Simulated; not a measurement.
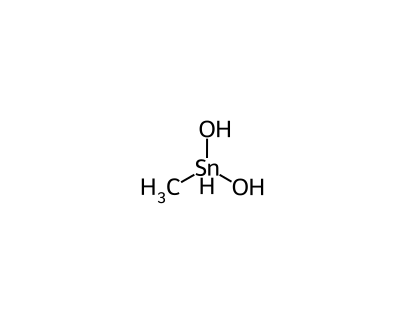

A structural formula.

Transcribe the drawing into SMILES.

[CH3][SnH]([OH])[OH]

What is the molecular formula?

CH6O2Sn.

The parts below concern this one geometry. Atoms keep their numbers from picture to picture. Computed geometry: PBE0-D4/def2-TZVP optimisation.

**Dipole moment**

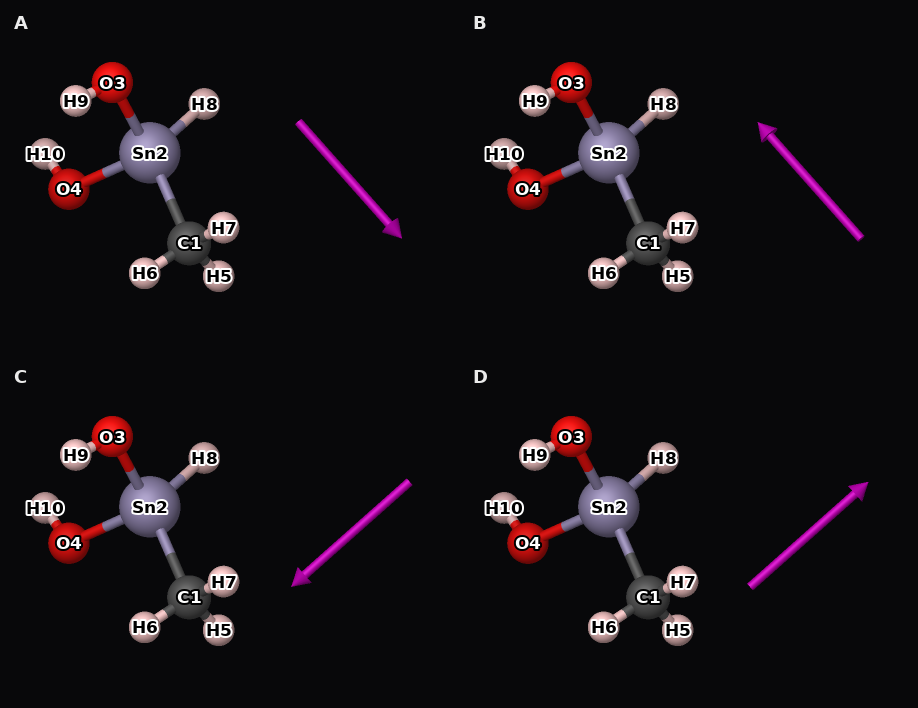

The same molecule four times, each with an arrow. Method: RKS PBE0-D4/def2-TZVP, core potentials on Sn.

Which arrow points along the dipole moment, from the negative to the positive end?

A. The dipole moment is 1.15 D; it points from the side of H10 to the side of H5 (the outermost atoms at the two ends).

**Vibrations**

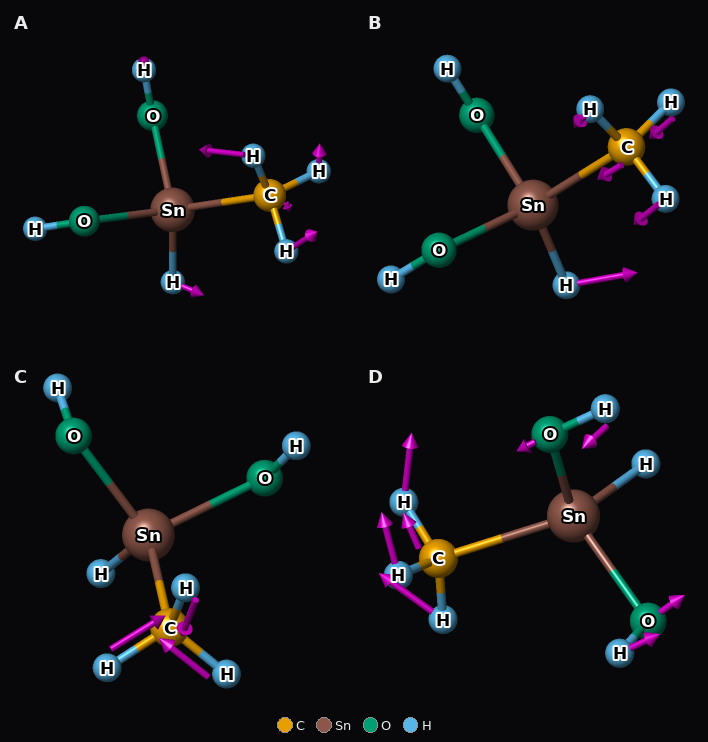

4 normal modes of one molecule or complex, as arrows. Harmonic vibrations computed with RKS PBE0-D4/def2-TZVP, core potentials on Sn at a stationary point of the same level.

Match the panels to the wavenumbers 142 cm⁻¹, 552 cm⁻¹, 777 cm⁻¹, 3072 cm⁻¹.

A: 777 cm⁻¹, H–C–Sn bending
B: 552 cm⁻¹
C: 3072 cm⁻¹, in-phase stretching of 3 C–H bonds
D: 142 cm⁻¹

**Levels of theory compared**

Program: an electronic-structure code.

At this fixed geometry, give HOMO–LUMO gap (eV), HOMO energy (eV) at these levels: B3LYP-D4/def2-TZVPP; B97M-V/def2-TZVPP; BHLYP-D4/def2-TZVPP; BLYP-D4/def2-TZVPP; PBE0-D4/def2-TZVPP; r2SCAN0-D4/def2-TZVPP; ωB97M-V/def2-SVP; ωB97X-V/def2-TZVPP.

```tsv
level	HOMO–LUMO gap (eV)	HOMO energy (eV)
B3LYP-D4/def2-TZVPP	7.43	−7.96
B97M-V/def2-TZVPP	6.16	−7.06
BHLYP-D4/def2-TZVPP	10.24	−9.61
BLYP-D4/def2-TZVPP	5.39	−6.51
PBE0-D4/def2-TZVPP	8.05	−8.21
r2SCAN0-D4/def2-TZVPP	8.56	−8.46
ωB97M-V/def2-SVP	12.49	−10.31
ωB97X-V/def2-TZVPP	12.49	−10.66
```

**Charges**

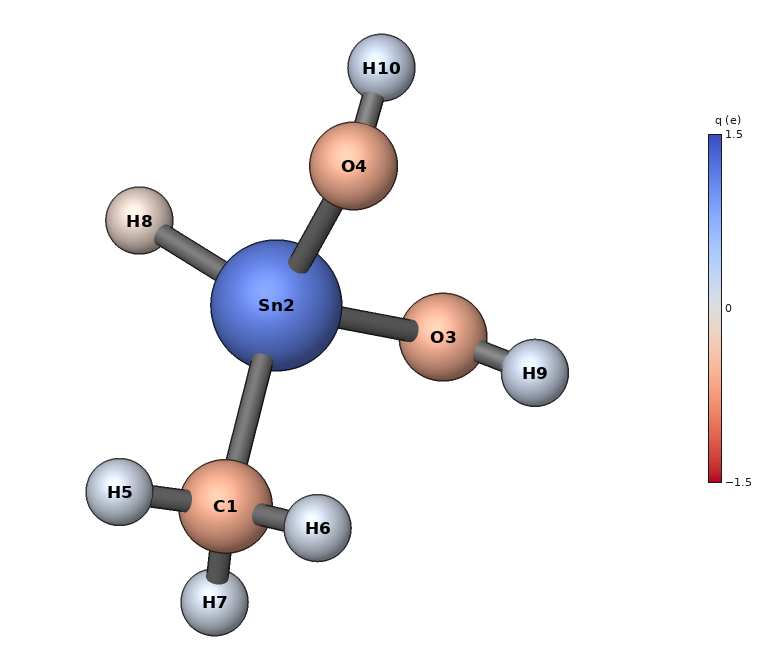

Atoms are coloured by their Mulliken charges. Level of theory: RKS B3LYP-D4/def2-TZVPP, core potentials on Sn.

Give the Mulliken charges atom by atom.

```tsv
atom	value (e)
C1	−0.59
Sn2	1.11
O3	−0.56
O4	−0.56
H5	0.13
H6	0.13
H7	0.13
H8	−0.14
H9	0.17
H10	0.18
```

Mulliken values depend strongly on the basis set and can even reverse the polarity of a bond.

Run times: 10 timed runs behind this (inputs of 10 atoms) took 1.5 s to 1.7 min of wall time each (median 3.4 s), on 4 threads (processor not recorded). Of these: BLYP-D4/def2-TZVPP single point, 1.5 s; BHLYP-D4/def2-TZVPP single point, 2.3 s; wB97M-V/def2-SVP single point, 3.3 s; r2SCAN0-D4/def2-TZVPP single point, 3.6 s; B97M-V/def2-TZVPP single point, 7.5 s; PBE0-D4/def2-TZVP vibrational analysis, 1.7 min. The times give a sense of scale, and aren't a controlled comparison. The program was a development build.
